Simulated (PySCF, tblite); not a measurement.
# C7H10BBrO: geometry, infrared bands and NMR shifts

Aim: predict the infrared bands and NMR shifts of C7H10BBrO (`CC#C/C=C(\C)COBBr`).

Computed with tblite 0.8.0 and PySCF 2.14.0, with density-fitted response routines of our own, on a single molecule in the gas phase. Atoms are numbered from 0 throughout.

## Step 1: Starting geometry

20 atoms, charge 0, multiplicity 1; geometry from: force field or distance geometry start.

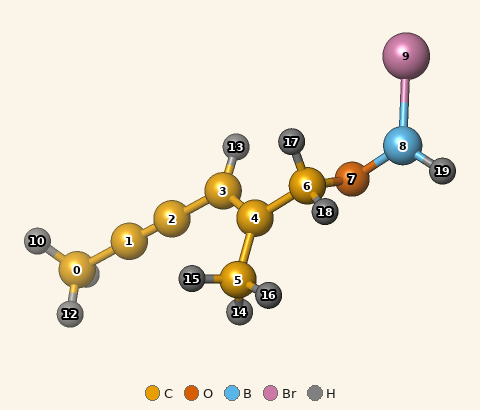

The starting geometry (carbon amber, oxygen orange, boron blue, bromine pink, hydrogen grey), atoms numbered; sticks join atoms by distance.

## Step 2: Relaxing the molecule with GFN2-xTB

The job: settings as JSON, then the geometry in Å.

```
{"job": {"kind": "relax", "xc": "GFN2-xTB", "basis": "xTB"}, "charge": 0, "multiplicity": 1}
C      4.318400     0.360600     0.384900
C      2.847300     0.487900     0.354000
C      1.660000     0.577100     0.347900
C      0.212800     0.703400     0.312100
C     -0.571800    -0.148000    -0.366400
C      0.014200    -1.275200    -1.186800
C     -2.063500     0.057500    -0.346000
O     -2.524100    -0.175800     0.972500
B     -3.975200     0.070200     1.011900
Br    -4.670200     1.884300     1.513400
H      4.760600     1.290000    -0.019800
H      4.648800     0.204900     1.431100
H      4.614000    -0.499400    -0.227400
H     -0.228400     1.500000     0.889700
H      0.596900    -1.941800    -0.519400
H      0.688400    -0.863400    -1.955400
H     -0.766000    -1.874300    -1.680300
H     -2.276900     1.095700    -0.669100
H     -2.555100    -0.638400    -1.057000
H     -4.735400    -0.804600     0.807000
```

Run with:

```
OMP_NUM_THREADS=1 python probes_run.py task.json out
```

The driver reads the jobs from task.json and runs them one after another.

The log of the run:

```text
step      E/eV     max force
  0    -800.86827    3.614
  1    -801.03631    5.651
  2    -801.28689    2.195
  3    -801.35880    0.893
  4    -801.39341    0.443
  5    -801.40579    0.316
  6    -801.41188    0.293
  7    -801.42895    0.326
  8    -801.43784    0.302
  9    -801.44571    0.254
 10    -801.45486    0.310
 11    -801.46893    0.437
 12    -801.48584    0.483
 13    -801.50500    0.413
 14    -801.52495    0.405
 15    -801.54559    0.301
 16    -801.56828    0.370
 17    -801.58627    0.430
 18    -801.59987    0.401
 19    -801.61777    0.477
 20    -801.63288    0.461
 21    -801.65605    0.433
 22    -801.68384    0.391
 23    -801.71097    0.409
 24    -801.75814    0.550
 25    -801.80511    0.528
 26    -801.84911    0.492
 27    -801.87519    1.017
 28    -801.91939    0.613
 29    -801.96683    0.452
 30    -802.00720    0.460
 31    -802.02836    0.434
 32    -802.04999    0.481
 33    -802.06598    0.375
 34    -802.07863    0.251
 35    -802.08825    0.232
 36    -802.09458    0.252
 37    -802.09935    0.201
 38    -802.10357    0.167
 39    -802.10982    0.177
 40    -802.11348    0.171
 41    -802.11734    0.164
 42    -802.11989    0.107
 43    -802.12202    0.078
 44    -802.12338    0.072
 45    -802.12447    0.079
 46    -802.12560    0.081
 47    -802.12692    0.068
 48    -802.12812    0.080
 49    -802.12906    0.069
 50    -802.12992    0.073
 51    -802.13099    0.081
 52    -802.13236    0.097
 53    -802.13391    0.098
 54    -802.13556    0.089
 55    -802.13734    0.084
 56    -802.13924    0.081
 57    -802.14111    0.107
 58    -802.14285    0.108
 59    -802.14459    0.097
 60    -802.14662    0.104
 61    -802.14888    0.111
 62    -802.15096    0.097
 63    -802.15274    0.090
 64    -802.15442    0.086
 65    -802.15597    0.087
 66    -802.15723    0.070
 67    -802.15813    0.062
 68    -802.15887    0.062
 69    -802.15973    0.067
 70    -802.16076    0.061
 71    -802.16163    0.051
 72    -802.16213    0.043
 73    -802.16243    0.035
 74    -802.16268    0.031
 75    -802.16292    0.028
 76    -802.16316    0.037
 77    -802.16335    0.042
 78    -802.16366    0.045
 79    -802.16411    0.047
 80    -802.16472    0.053
 81    -802.16537    0.055
 82    -802.16604    0.051
 83    -802.16672    0.055
 84    -802.16746    0.061
 85    -802.16821    0.060
 86    -802.16885    0.049
 87    -802.16947    0.061
 88    -802.17020    0.058
 89    -802.17112    0.061
 90    -802.17223    0.072
 91    -802.17350    0.086
 92    -802.17493    0.099
 93    -802.17677    0.109
 94    -802.17916    0.134
 95    -802.18202    0.139
 96    -802.18412    0.210
 97    -802.18714    0.117
 98    -802.18883    0.088
 99    -802.19003    0.092
100    -802.19052    0.073
101    -802.19105    0.062
102    -802.19167    0.065
103    -802.19207    0.060
104    -802.19274    0.100
105    -802.19333    0.083
106    -802.19404    0.136
107    -802.19506    0.076
108    -802.19575    0.067
109    -802.19642    0.056
110    -802.19701    0.082
111    -802.19784    0.061
112    -802.19907    0.097
113    -802.19965    0.106
114    -802.20125    0.109
115    -802.20259    0.113
116    -802.20448    0.104
117    -802.20530    0.087
118    -802.20649    0.072
119    -802.20730    0.078
120    -802.20803    0.076
121    -802.20885    0.070
122    -802.20979    0.072
123    -802.21056    0.062
124    -802.21106    0.038
125    -802.21134    0.034
126    -802.21152    0.030
127    -802.21167    0.036
128    -802.21184    0.027
129    -802.21198    0.029
130    -802.21213    0.033
131    -802.21232    0.032
132    -802.21253    0.033
133    -802.21283    0.042
134    -802.21319    0.042
135    -802.21354    0.044
136    -802.21367    0.072
137    -802.21392    0.037
138    -802.21405    0.034
139    -802.21420    0.027
140    -802.21435    0.024
141    -802.21448    0.025
142    -802.21466    0.029
143    -802.21487    0.031
144    -802.21509    0.029
145    -802.21533    0.049
146    -802.21548    0.039
147    -802.21583    0.049
148    -802.21614    0.062
149    -802.21682    0.064
150    -802.21740    0.037
151    -802.21798    0.033
152    -802.21843    0.061
153    -802.21859    0.018
154    -802.21869    0.037
155    -802.21876    0.037
156    -802.21885    0.037
157    -802.21894    0.034
158    -802.21907    0.024
159    -802.21918    0.023
160    -802.21929    0.022
161    -802.21937    0.022
162    -802.21943    0.015
163    -802.21949    0.013
164    -802.21953    0.013
165    -802.21955    0.011
166    -802.21957    0.009
```

Relaxation path: (not every step is listed)

```tsv
step	energy from step 0 (eV)	largest force (eV/Å)
0	0.0000	3.6144
1	-0.1680	5.6506
2	-0.4186	2.1946
3	-0.4905	0.8932
4	-0.5251	0.4425
5	-0.5375	0.3158
6	-0.5436	0.2935
7	-0.5607	0.3255
8	-0.5696	0.3018
23	-0.8427	0.4088
38	-1.2353	0.1673
53	-1.2656	0.0976
68	-1.2906	0.0619
83	-1.2985	0.0547
98	-1.3206	0.0884
113	-1.3314	0.1059
128	-1.3436	0.0273
143	-1.3466	0.0310
158	-1.3508	0.0244
161	-1.3511	0.0220
162	-1.3512	0.0151
163	-1.3512	0.0128
164	-1.3513	0.0127
165	-1.3513	0.0108
166	-1.3513	0.0085
```

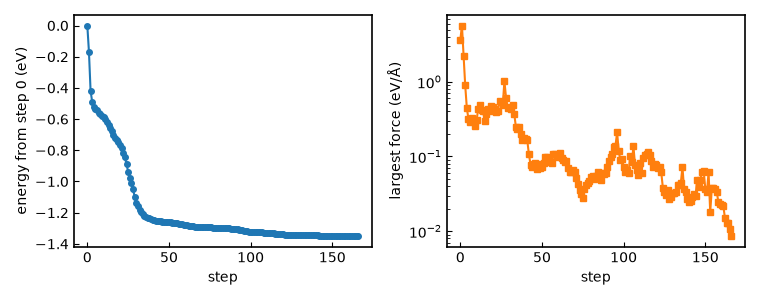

Energy and force, step by step.

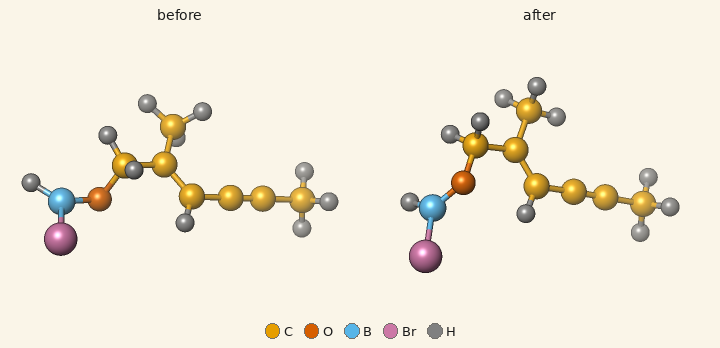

The geometry before (left) and after (right).

Distances of close pairs at the start and the end, largest changes first:

```tsv
bond	before (Å)	after (Å)	change (Å)
O7–B8	1.472	1.317	-0.155
B8–Br9	2.006	1.878	-0.129
C2–C3	1.453	1.409	-0.044
C0–C1	1.477	1.444	-0.033
C5–H14	1.109	1.086	-0.023
C0–H11	1.108	1.090	-0.018
C0–H10	1.106	1.090	-0.016
C4–C5	1.512	1.497	-0.015
```

The next job starts from the end point, and lists it.

## Step 3: Infrared spectrum with GFN2-xTB

The job: settings as JSON, then the geometry in Å.

```
{"job": {"kind": "ir", "xc": "GFN2-xTB", "basis": "xTB"}, "charge": 0, "multiplicity": 1}
C      4.062449     0.316508     0.787610
C      2.632382     0.389444     0.598831
C      1.440753     0.445271     0.439819
C      0.042822     0.520498     0.280587
C     -0.642465    -0.180131    -0.625572
C     -0.001665    -1.120718    -1.597778
C     -2.141762    -0.084821    -0.755187
O     -2.720490     0.796945     0.176276
B     -3.386695     0.458189     1.261109
Br    -3.988261     1.889357     2.317316
H      4.532611     1.235204     0.436319
H      4.292367     0.186635     1.845155
H      4.472083    -0.525665     0.229835
H     -0.464129     1.201764     0.952358
H      1.062586    -1.198737    -1.394879
H     -0.139844    -0.762883    -2.618077
H     -0.452225    -2.110635    -1.529660
H     -2.400919     0.292688    -1.753357
H     -2.578145    -1.089173    -0.644376
H     -3.626600    -0.649063     1.590635
```

The log of the run:

```text
mode    cm-1     km/mol
  1     -19.1      0.07
  2      24.3      0.74
  3      28.7      0.35
  4      57.9     11.64
  5      87.9      2.51
  6      96.1      4.21
  7     103.0      0.13
  8     192.5      1.89
  9     226.9      0.48
 10     251.9      1.45
 11     263.9      1.70
 12     270.6      2.42
 13     337.4      0.87
 14     363.1      0.95
 15     438.8      2.95
 16     465.9      4.36
 17     552.3      1.18
 18     723.4      8.55
 19     753.8    109.45
 20     811.1      7.21
 21     821.1      8.28
 22     897.3      3.84
 23     955.3      5.39
 24     994.8     35.80
 25    1018.7     10.00
 26    1026.6     10.50
 27    1029.3     26.45
 28    1055.0      0.34
 29    1081.0     87.28
 30    1176.5     22.67
 31    1217.8     47.11
 32    1243.9      1.83
 33    1291.3     56.09
 34    1332.8    309.77
 35    1354.1    174.26
 36    1390.4      3.28
 37    1402.2      8.69
 38    1450.0      1.05
 39    1452.7      5.29
 40    1453.1      6.85
 41    1474.7      5.90
 42    1476.3      5.61
 43    1696.5     10.04
 44    2372.8     65.25
 45    2552.2    110.34
 46    2862.2     43.94
 47    2904.6     35.04
 48    2996.1     20.42
 49    2998.0     28.02
 50    3000.0     23.36
 51    3007.6     34.37
 52    3012.3     37.79
 53    3048.9     25.24
 54    3059.8     13.41
```

Which atoms move in the most intense modes:

```tsv
cm⁻¹	km/mol	atoms
754	109.5	H19 62 %, B8 30 %
1081	87.3	H19 69 %, B8 12 %
1218	47.1	H17 52 %, H18 30 %
1291	56.1	H18 22 %, H13 20 %, C3 12 %, C4 10 %
1333	309.8	O7 28 %, B8 26 %, H18 11 %, C6 10 %
1354	174.3	H17 21 %, O7 18 %, H18 17 %, B8 16 %
2373	65.2	C1 50 %, C2 49 %
2552	110.3	H19 93 %
```

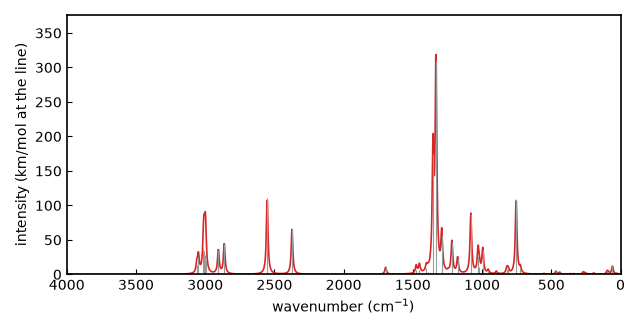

The infrared spectrum from these modes, unscaled. Lines are broadened to a width of 14 cm⁻¹ (Lorentzian).

## Step 4: Nuclear shieldings: PBE0/pcSseg-1

Same as in step 3 but for these lines:

```diff
@@ -1,2 +1,2 @@
-{"job": {"kind": "ir", "xc": "GFN2-xTB", "basis": "xTB"}, "charge": 0, "multiplicity": 1}
+{"job": {"kind": "nmr", "xc": "PBE0", "basis": "pcSseg-1"}, "charge": 0, "multiplicity": 1}
 C      4.062449     0.316508     0.787610
```

Method: GIAO PBE0/pcSseg-1 NMR shielding, non-relativistic, gas phase.

The log of the run:

```text
coarse grid: 78672 points
cycle   1  E = -2945.8312610372  dE =  2.489e-01  |g| = 9.380e-01  |ddm| = 4.472e+00
cycle   2  E = -2945.7477844193  dE =  8.348e-02  |g| = 1.008e+00  |ddm| = 1.498e+00
cycle   3  E = -2945.9129569415  dE = -1.652e-01  |g| = 3.081e-01  |ddm| = 1.064e+00
cycle   4  E = -2945.9290425183  dE = -1.609e-02  |g| = 6.468e-02  |ddm| = 2.552e-01
cycle   5  E = -2945.9297649681  dE = -7.224e-04  |g| = 3.112e-02  |ddm| = 8.239e-02
cycle   6  E = -2945.9299724812  dE = -2.075e-04  |g| = 1.101e-02  |ddm| = 3.044e-02
cycle   7  E = -2945.9300016211  dE = -2.914e-05  |g| = 1.946e-03  |ddm| = 1.112e-02
cycle   8  E = -2945.9300022719  dE = -6.508e-07  |g| = 8.437e-04  |ddm| = 2.351e-03
final grid: 167672 points
cycle   9  E = -2945.9300438582  dE =  3.604e-07  |g| = 1.507e-03  |ddm| = 3.481e-03
cycle  10  E = -2945.9300423917  dE =  1.467e-06  |g| = 2.788e-03  |ddm| = 4.042e-03
cycle  11  E = -2945.9300444495  dE = -2.058e-06  |g| = 1.950e-04  |ddm| = 2.621e-03
cycle  12  E = -2945.9300444581  dE = -8.588e-09  |g| = 4.826e-05  |ddm| = 1.950e-04
cycle  13  E = -2945.9300444586  dE = -5.552e-10  |g| = 5.644e-06  |ddm| = 4.520e-05
converged SCF energy = -2945.9300444586

GIAO shielding tensors (ppm)
atom      isotropic    diamagn.    paramagn.     s11        s22        s33       span
  0 C      181.075     254.103     -73.028    173.814    174.570    194.842     21.028
  1 C       85.376     269.664    -184.288     13.837     29.777    212.512    198.675
  2 C      103.924     251.024    -147.099     12.397     19.539    279.836    267.439
  3 C       75.310     263.494    -188.185    -19.096     84.730    160.294    179.390
  4 C       32.750     265.497    -232.747    -85.351     34.836    148.765    234.116
  5 C      168.476     247.695     -79.219    152.957    165.697    186.774     33.817
  6 C      108.356     243.277    -134.921     81.495     92.242    151.330     69.835
  7 O      128.701     396.328    -267.627    -64.883    133.755    317.232    382.116
  8 B       59.086     193.136    -134.050     38.221     51.928     87.108     48.888
  9 Br    2330.096    3124.740    -794.644   1743.946   2529.929   2716.413    972.467
 10 H       29.407      27.794       1.612     24.286     27.604     36.330     12.045
 11 H       29.428      28.215       1.213     24.232     27.726     36.325     12.093
 12 H       29.494      29.855      -0.361     24.207     28.207     36.067     11.860
 13 H       25.918      34.422      -8.505     20.687     25.898     31.167     10.480
 14 H       28.692      31.878      -3.186     23.267     29.159     33.650     10.383
 15 H       30.170      29.614       0.556     26.240     27.755     36.516     10.275
 16 H       30.313      30.311       0.002     26.087     28.536     36.318     10.231
 17 H       26.727      28.169      -1.442     22.038     27.599     30.543      8.506
 18 H       26.994      30.191      -3.197     22.481     28.282     30.219      7.738
 19 H       26.130      29.132      -3.002     22.839     25.477     30.073      7.234
```

Run time: 1.7 min. Hardware: 1 thread of Arm Neoverse N1, shared host; peak memory 1.2 GiB.

The references, computed at this level on geometries of the same kind, shield at (ppm): 1H TMS 31.72, 13C TMS 186.9, 17O H2O 336.1, 11B BF3·OEt2 100.1, 79Br HBr 2622. Their shielding less the atom's gives the shift. The references are single molecules in the gas phase, so shifts against H2O, NH3, PH3, H3PO4 or CFCl3 are not on the usual liquid scales and can be off by tens of ppm. Atoms listed in one row are averaged.

```tsv
atoms	environment	σ (ppm)	δ (ppm)	δ scaled to CDCl3
C4	fully substituted alkene carbon	32.8	154.2	148.6
C3	alkene CH	75.3	111.6	107.0
C1	alkyne carbon	85.4	101.5	97.2
C2	alkyne carbon	103.9	83.0	79.1
C6	allylic sp3 CH2 bonded to O	108.4	78.6	74.8
C5	allylic methyl carbon	168.5	18.4	16.1
C0	propargylic methyl carbon	181.1	5.8	3.8
H13	hydrogen on an alkene CH	25.92	5.80	5.57
H19	hydrogen on a boron bonded to Br, O	26.13	5.59	–
H17, H18	hydrogen on an allylic sp3 CH2 bonded to O	26.86	4.86	4.68
H10, H11, H12	hydrogen on a propargylic methyl carbon	29.44	2.27	2.25
H14, H15, H16	hydrogen on an allylic methyl carbon	29.73	1.99	1.98
O7	oxygen bonded to C, B	128.7	207.4	–
B8	boron bonded to Br, O, H	59.1	41.0	–
Br9	bromine bonded to B	2330	292	–
```

The scaled column applies a straight-line fit of computed shieldings to shifts measured in CDCl3, with any fitted terms for Cl, Br or S neighbours (root-mean-square error 0.16 ppm for H, 1.9 ppm for C).

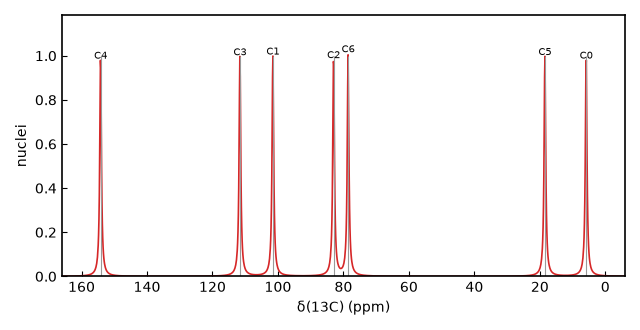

13C lines at the computed shifts, without couplings. Lines are broadened to a width of 0.59 ppm (Lorentzian).

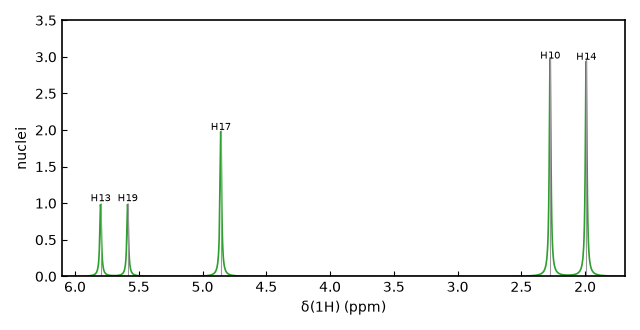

1H lines at the computed shifts, without couplings. Lines are broadened to a width of 0.02 ppm (Lorentzian).

Charges from the same density, by scheme (e):

```tsv
atoms	Mulliken	IAO	Hirshfeld	ESP fit
C0	-0.19	-0.43	-0.10	-0.56
C1	-0.26	-0.05	-0.04	0.13
C2	0.08	-0.07	-0.07	-0.22
C3	-0.10	-0.19	-0.06	-0.18
C4	-0.49	0.02	0.01	0.13
C5	-0.15	-0.43	-0.12	-0.53
C6	0.23	-0.05	0.02	0.14
O7	-0.46	-0.35	-0.14	-0.37
B8	0.40	0.14	0.15	0.28
Br9	-0.24	-0.03	-0.08	-0.14
```

IAO charges:

C0 -0.43; C1 -0.05; C2 -0.07; C3 -0.19; C4 0.02; C5 -0.43; C6 -0.05; O7 -0.35; B8 0.14; Br9 -0.03; H10 0.17; H11 0.17; H12 0.17; H13 0.17; H14 0.17; H15 0.15; H16 0.15; H17 0.16; H18 0.14; H19 -0.01

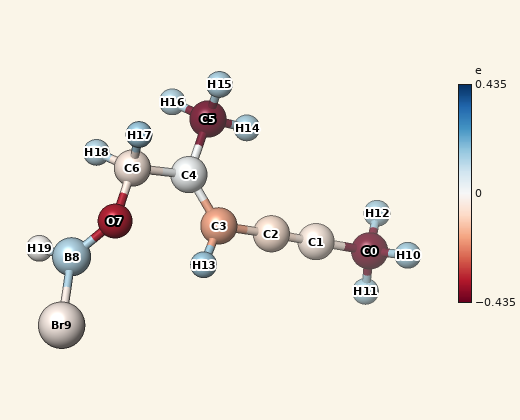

IAO charges, as colours on the atoms.

Mayer bond orders: C0–C1 1.24, C1–C2 2.33, C2–C3 1.18, C3–C4 1.79, C4–C5 1.08, C4–C6 1.02, C6–O7 0.86, O7–B8 1.27, B8–Br9 1.10.

## Step 5: Summary of results

| quantity | value |
| --- | --- |
| strongest single infrared mode (GFN2-xTB) | 1333 cm⁻¹, 310 km/mol |
| zero-point energy (GFN2-xTB) | 94.6 kcal/mol |
| 13C shifts against TMS (PBE0/pcSseg-1) | 154.2, 111.6, 101.5, 83.0, 78.6, 18.4, 5.8 ppm |
| 1H shifts against TMS (PBE0/pcSseg-1, means over atoms taken as alike) | 5.80, 5.59, 4.86, 2.27, 1.99 ppm |
| 17O shifts against H2O (PBE0/pcSseg-1) | 207.4 ppm |
| 11B shifts against BF3·OEt2 (PBE0/pcSseg-1) | 41.0 ppm |
| 79Br shifts against HBr (PBE0/pcSseg-1) | 292 ppm |

What this shows: Over 166 steps the energy fell by 1.351 eV; of the close pairs, O7–B8 changed most, 1.472 to 1.317 Å. The lowest mode is slightly imaginary (19i cm⁻¹), a soft motion within the noise of the Hessian, so the minimum is not strictly shown. The strongest single mode, at 1333 cm⁻¹, is carried by O7, B8, H18, C6. GFN2-xTB is a fitted tight-binding method: band positions and strengths are rough. Its intensities can rank the bands wrongly. The most deshielded hydrogen is H13 (hydrogen on an alkene CH), at 5.80 ppm: a vinylic proton, deshielded by the sp2 carbon and the C=C anisotropy. At PBE0/pcSseg-1: Shielding is most anisotropic at Br9 (span 972 ppm, paramagnetic term -795 ppm). Spin-orbit coupling is left out, which matters for shieldings and couplings at and beside the heavy atoms.
